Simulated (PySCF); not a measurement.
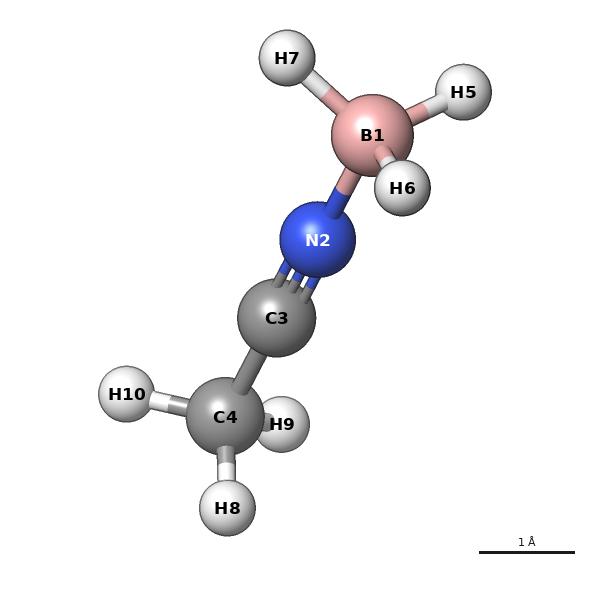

Orthographic view with a scale bar. The geometry was computed by an optimisation with PBE0-D3(BJ)/def2-SVP. No frequency run is at hand to confirm it as a minimum.

Write Cartesian coordinates in Å in the frame of the picture: x to the right, y up, z towards the viewer, origin at the mean of the atomic positions.

```xyz
10
C2H6BN
B    0.78   1.50   1.22
N    0.21   0.40   0.32
C   -0.23  -0.43  -0.35
C   -0.77  -1.47  -1.20
H    1.74   1.95   0.62
H    1.10   0.94   2.27
H   -0.12   2.31   1.37
H   -0.74  -2.43  -0.67
H   -0.17  -1.55  -2.12
H   -1.81  -1.23  -1.46
```

Cost: the PBE0-D3(BJ)/def2-SVP geometry optimisation behind this (10 atoms in its input) took 10 s of wall time on one thread (processor not recorded).
